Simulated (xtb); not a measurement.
## Geometry relaxation of WNH2O3 (charge −1) (part 1 of 4)

The run: geometry relaxation of WNH2O3, charge −1. Method and program: GFN1-xTB (xtb 6.7.1).

The geometry comes from this level: GFN2-xTB.

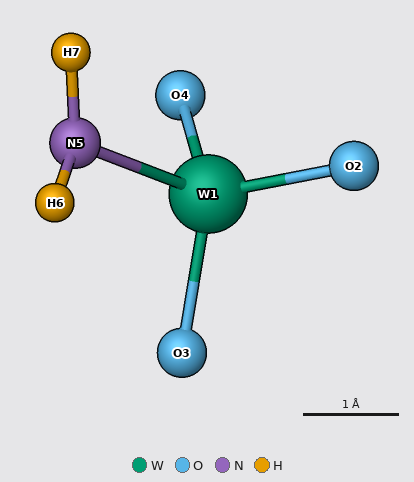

Fig. 1: The starting structure (ball-and-stick view, seen at a tilt; atoms are numbered from 1 in the order of the input). Sticks mark near contacts. Bond lengths as drawn: H–N 1.03 Å, N–W 2.10 Å and O–W 1.72 Å.

### The input (mol.xyz)
```
7
[WO3(NH2)]-
W      0.40794     0.72546     0.22600
O      0.28259     0.56059     1.93598
O      2.03129     0.60374    -0.33472
O     -0.45875     2.09375    -0.36073
N     -0.57757    -0.96236    -0.54603
H     -0.11738    -1.87844    -0.56934
H     -1.56813    -1.14274    -0.35116
```

### File .CHRG
```
-1
```

### File .UHF
```
0
```

Hardware: 1 thread of Intel Xeon (Sapphire Rapids), 64 GiB of memory available, shared host.

Launch command:
```bash
xtb mol.xyz --ohess vtight --gfn 1 > out.txt
```

### Log
```
* xtb version 6.7.1
   ID    Z sym.   atoms
    1   74 W      1
    2    8 O      2-4
    3    7 N      5
    4    1 H      6, 7

           -------------------------------------------------
          |                Calculation Setup                |
           -------------------------------------------------

          program call               : xtb mol.xyz --ohess vtight --gfn 1
          coordinate file            : mol.xyz
          omp threads                :                     1

           -------------------------------------------------
          |                 G F N 1 - x T B                 |
           -------------------------------------------------

      * Hamiltonian:
        H0-scaling (s, p, d)           1.850000    2.250000    2.000000
        zeta-weighting                 0.000000
      * Dispersion:
        s8                             2.400000
        a1                             0.630000
        a2                             5.000000
        s9                             0.000000
      * Repulsion:
        kExp                           1.500000
        rExp                           1.000000
      * Coulomb:
        alpha                          2.000000
        third order                    atomic
        anisotropic                    false
      * Halogen bond correction:
        rad-scale                      1.300000
        damping                        0.440000

          ...................................................
          :                      SETUP                      :
          :.................................................:
          :  # basis functions                  30          :
          :  # atomic orbitals                  29          :
          :  # shells                           15          :
          :  # electrons                        32          :
          :  # halogen bonds                     0          :
          :  max. iterations                   250          :
          :  Hamiltonian                  GFN1-xTB          :
          :  restarted?                      false          :
          :  GBSA solvation                  false          :
          :  PC potential                    false          :
          :  electronic temp.          300.0000000     K    :
          :  accuracy                    1.0000000          :
          :  -> integral cutoff          0.2500000E+02      :
          :  -> integral neglect         0.1000000E-07      :
          :  -> SCF convergence          0.1000000E-05 Eh   :
          :  -> wf. convergence          0.2000000E-04 e    :
          :  Broyden damping             0.4000000          :
          :  net charge                         -1          :
          :  unpaired electrons                  0          :
          ...................................................

 iter      E             dE          RMSdq      gap      omega  full diag
   1    -21.1825627 -0.211826E+02  0.913E+00    5.07       0.0  T
   2    -21.2064207 -0.238580E-01  0.509E+00    5.29       1.0  T
   3    -21.2067885 -0.367769E-03  0.144E+00    4.91       1.0  T
   4    -21.2069372 -0.148700E-03  0.131E-01    5.01       1.0  T
   5    -21.2069708 -0.336437E-04  0.345E-02    5.02       1.1  T
   6    -21.2069756 -0.480991E-05  0.151E-02    5.03       2.5  T
   7    -21.2069766 -0.919423E-06  0.124E-03    5.03      30.5  T
   8    -21.2069766 -0.387003E-08  0.327E-04    5.03     115.6  T
   9    -21.2069766  0.119584E-10  0.190E-04    5.03     198.7  T
  10    -21.2069766 -0.151612E-09  0.141E-05    5.03    2674.6  T

   *** convergence criteria satisfied after 10 iterations ***

         #    Occupation            Energy/Eh            Energy/eV
      -------------------------------------------------------------
         1        2.0000           -0.5411997             -14.7268
       ...           ...                  ...                  ...
        10        2.0000           -0.2768757              -7.5342
        11        2.0000           -0.2752287              -7.4894
        12        2.0000           -0.2598654              -7.0713
        13        2.0000           -0.2431601              -6.6167
        14        2.0000           -0.2427652              -6.6060
        15        2.0000           -0.2339318              -6.3656
        16        2.0000           -0.2001759              -5.4471 (HOMO)
        17                         -0.0154158              -0.4195 (LUMO)
        18                         -0.0079098              -0.2152
        19                          0.0438802               1.1940
        20                          0.0681294               1.8539
        21                          0.1014662               2.7610
       ...                                ...                  ...
        29                          0.9577555              26.0619
      -------------------------------------------------------------
                  HL-Gap            0.1847601 Eh            5.0276 eV
             Fermi-level           -0.1077959 Eh           -2.9333 eV

 SCC (total)                   0 d,  0 h,  0 min,  0.005 sec
 SCC setup                      ...        0 min,  0.000 sec (  1.212%)
 Dispersion                     ...        0 min,  0.000 sec (  0.508%)
 classical contributions        ...        0 min,  0.000 sec (  0.221%)
 integral evaluation            ...        0 min,  0.001 sec ( 25.928%)
 iterations                     ...        0 min,  0.001 sec ( 28.663%)
 molecular gradient             ...        0 min,  0.002 sec ( 41.533%)
 printout                       ...        0 min,  0.000 sec (  1.809%)

         :::::::::::::::::::::::::::::::::::::::::::::::::::::
         ::                     SUMMARY                     ::
         :::::::::::::::::::::::::::::::::::::::::::::::::::::
         :: total energy             -21.084050157315 Eh    ::
         :: gradient norm              0.045816301333 Eh/a0 ::
         :: HOMO-LUMO gap              5.027578422707 eV    ::
         ::.................................................::
         :: SCC energy               -21.206976558562 Eh    ::
         :: -> electrostatic           0.408249294678 Eh    ::
         :: repulsion energy           0.125040809864 Eh    ::
         :: dispersion energy         -0.002114408617 Eh    ::
         :: halogen bond corr.         0.000000000000 Eh    ::
         :: add. restraining           0.000000000000 Eh    ::
         :: total charge              -1.000000000000 e     ::
         :::::::::::::::::::::::::::::::::::::::::::::::::::::

      -----------------------------------------------------------
     |                   =====================                   |
     |                        A N C O P T                        |
     |                   =====================                   |
     |               Approximate Normal Coordinate               |
     |                Rational Function Optimizer                |
      -----------------------------------------------------------
      -----------------------------------------------------------
     |                   =====================                   |
     |                        A N C O P T                        |
     |                   =====================                   |
     |               Approximate Normal Coordinate               |
     |                Rational Function Optimizer                |
      -----------------------------------------------------------

          ...................................................
          :                      SETUP                      :
          :.................................................:
          :   optimization level         verytight          :
          :   max. optcycles                   200          :
          :   ANC micro-cycles                  20          :
          :   degrees of freedom                15          :
          :.................................................:
          :   RF solver                   davidson          :
          :   write xtbopt.log                true          :
          :   linear?                        false          :
          :   energy convergence         0.1000000E-06 Eh   :
          :   grad. convergence          0.2000000E-03 Eh/α :
          :   maxmium RF displ.          1.0000000          :
          :   Hlow (freq-cutoff)         0.1000000E-01      :
          :   Hmax (freq-cutoff)         5.0000000          :
          :   S6 in model hess.         20.0000000          :
          ...................................................

generating ANC from exact Hessian ...
Using Lindh-Hessian (1995)
 Shifting diagonal of input Hessian by    3.8732318561180736E-003
 Lowest  eigenvalues of input Hessian
    0.000000    0.000000    0.000000    0.000000    0.000000    0.000000
    0.010000    0.011665    0.012328    0.024647    0.033176    0.046925
    0.089440    0.089528    0.155978    0.252090    0.681308    1.046775
 Highest eigenvalues
    0.252090    0.681308    1.046775    1.202673    1.295655    1.327542

........................................................................
.............................. CYCLE    1 ..............................
........................................................................

 iter      E             dE          RMSdq      gap      omega  full diag
   1    -21.2069766 -0.212070E+02  0.121E-07    5.03       0.0  T
   2    -21.2069766 -0.106581E-13  0.614E-08    5.03  100000.0  T
   3    -21.2069766 -0.142109E-13  0.136E-08    5.03  100000.0  T
     SCC iter.                  ...        0 min,  0.001 sec
     gradient                   ...        0 min,  0.002 sec
 * total energy  :   -21.0840502 Eh     change       -0.6146195E-12 Eh
   gradient norm :     0.0458164 Eh/α   predicted     0.0000000E+00 (-100.00%)
   displ. norm   :     0.2641713 α      lambda       -0.9573963E-02
   maximum displ.:     0.1687035 α      in ANC's #4, #9, #10, ...

........................................................................
.............................. CYCLE    2 ..............................
........................................................................

 iter      E             dE          RMSdq      gap      omega  full diag
   1    -21.2221639 -0.212222E+02  0.134E-01    5.49       0.0  T
   2    -21.2223038 -0.139884E-03  0.785E-02    5.57       1.0  T
   3    -21.2223131 -0.934061E-05  0.400E-02    5.57       1.0  T
   4    -21.2223128  0.348980E-06  0.105E-02    5.57       3.6  T
   5    -21.2223139 -0.113929E-05  0.343E-03    5.57      11.0  T
   6    -21.2223139 -0.130327E-07  0.105E-03    5.57      36.0  T
   7    -21.2223139 -0.141055E-08  0.135E-04    5.57     280.2  T
   8    -21.2223139 -0.251099E-09  0.629E-06    5.57    6008.0  T
     SCC iter.                  ...        0 min,  0.001 sec
     gradient                   ...        0 min,  0.002 sec
 * total energy  :   -21.0900094 Eh     change       -0.5959258E-02 Eh
   gradient norm :     0.0097796 Eh/α   predicted    -0.5121045E-02 ( -14.07%)
   displ. norm   :     0.1978114 α      lambda       -0.1606814E-02
   maximum displ.:     0.1649824 α      in ANC's #6, #4, #9, ...

........................................................................
.............................. CYCLE    3 ..............................
........................................................................

 iter      E             dE          RMSdq      gap      omega  full diag
   1    -21.2273224 -0.212273E+02  0.170E-01    5.51       0.0  T
   2    -21.2275968 -0.274399E-03  0.571E-02    5.63       1.0  T
   3    -21.2276033 -0.643131E-05  0.194E-02    5.62       1.9  T
   4    -21.2276033 -0.806632E-07  0.582E-03    5.62       6.5  T
   5    -21.2276036 -0.219053E-06  0.197E-03    5.62      19.2  T
   6    -21.2276036 -0.684892E-08  0.559E-04    5.62      67.7  T
   7    -21.2276036 -0.297479E-09  0.101E-04    5.62     374.7  T
   8    -21.2276036 -0.107551E-09  0.760E-06    5.62    4975.0  T
     SCC iter.                  ...        0 min,  0.001 sec
     gradient                   ...        0 min,  0.002 sec
 * total energy  :   -21.0904542 Eh     change       -0.4447581E-03 Eh
   gradient norm :     0.0148343 Eh/α   predicted    -0.8348445E-03 (  87.71%)
   displ. norm   :     0.1066701 α      lambda       -0.5276254E-03
   maximum displ.:     0.0998053 α      in ANC's #2, #10, #6, ...

........................................................................
.............................. CYCLE    4 ..............................
........................................................................

 iter      E             dE          RMSdq      gap      omega  full diag
   1    -21.2255255 -0.212255E+02  0.514E-02    5.59       0.0  T
   2    -21.2255439 -0.184093E-04  0.198E-02    5.57       1.9  T
   3    -21.2255462 -0.234282E-05  0.869E-03    5.57       4.4  T
   4    -21.2255463 -0.668943E-07  0.382E-03    5.57       9.9  T
   5    -21.2255463 -0.499091E-07  0.713E-04    5.57      53.0  T
   6    -21.2255463 -0.438064E-09  0.116E-04    5.57     325.9  T
   7    -21.2255463 -0.142677E-10  0.238E-05    5.57    1590.7  T
     SCC iter.                  ...        0 min,  0.001 sec
     gradient                   ...        0 min,  0.002 sec
 * total energy  :   -21.0907274 Eh     change       -0.2732738E-03 Eh
   gradient norm :     0.0050467 Eh/α   predicted    -0.2668159E-03 (  -2.36%)
   displ. norm   :     0.0524912 α      lambda       -0.9132143E-04
   maximum displ.:     0.0366357 α      in ANC's #2, #4, #9, ...

........................................................................
.............................. CYCLE    5 ..............................
........................................................................

 iter      E             dE          RMSdq      gap      omega  full diag
   1    -21.2254886 -0.212255E+02  0.213E-02    5.58       0.0  T
   2    -21.2254910 -0.240594E-05  0.693E-03    5.57       5.5  T
   3    -21.2254912 -0.204279E-06  0.343E-03    5.57      11.0  T
   4    -21.2254912 -0.161706E-07  0.157E-03    5.57      24.1  T
   5    -21.2254912 -0.900114E-08  0.329E-04    5.57     114.8  T
   6    -21.2254912 -0.576641E-10  0.326E-05    5.57    1158.0  T
   7    -21.2254912 -0.831690E-11  0.135E-05    5.57    2793.0  T
     SCC iter.                  ...        0 min,  0.001 sec
     gradient                   ...        0 min,  0.002 sec
 * total energy  :   -21.0907982 Eh     change       -0.7077488E-04 Eh
   gradient norm :     0.0038559 Eh/α   predicted    -0.4578554E-04 ( -35.31%)
   displ. norm   :     0.1293522 α      lambda       -0.1407964E-03
   maximum displ.:     0.1124310 α      in ANC's #2, #6, #4, ...

........................................................................
.............................. CYCLE    6 ..............................
........................................................................

 iter      E             dE          RMSdq      gap      omega  full diag
   1    -21.2252968 -0.212253E+02  0.127E-02    5.58       0.0  T
   2    -21.2252975 -0.769874E-06  0.454E-03    5.58       8.3  T
   3    -21.2252978 -0.249438E-06  0.286E-03    5.58      13.2  T
   4    -21.2252978 -0.200017E-07  0.950E-04    5.58      39.8  T
   5    -21.2252978 -0.197478E-09  0.135E-04    5.58     280.9  T
   6    -21.2252978 -0.245812E-10  0.340E-05    5.58    1112.1  T
     SCC iter.                  ...        0 min,  0.001 sec
     gradient                   ...        0 min,  0.002 sec
 * total energy  :   -21.0908837 Eh     change       -0.8546882E-04 Eh
   gradient norm :     0.0055399 Eh/α   predicted    -0.7157657E-04 ( -16.25%)
   displ. norm   :     0.0503582 α      lambda       -0.7511289E-04
   maximum displ.:     0.0323892 α      in ANC's #2, #6, #12, ...

........................................................................
.............................. CYCLE    7 ..............................
........................................................................
```

Run time: the xtb run behind this (7 atoms in its input) needed 0.27 s of wall time on one thread of Intel Xeon Platinum 8488C (Sapphire Rapids). The machine was shared with other jobs, which can slow a run.
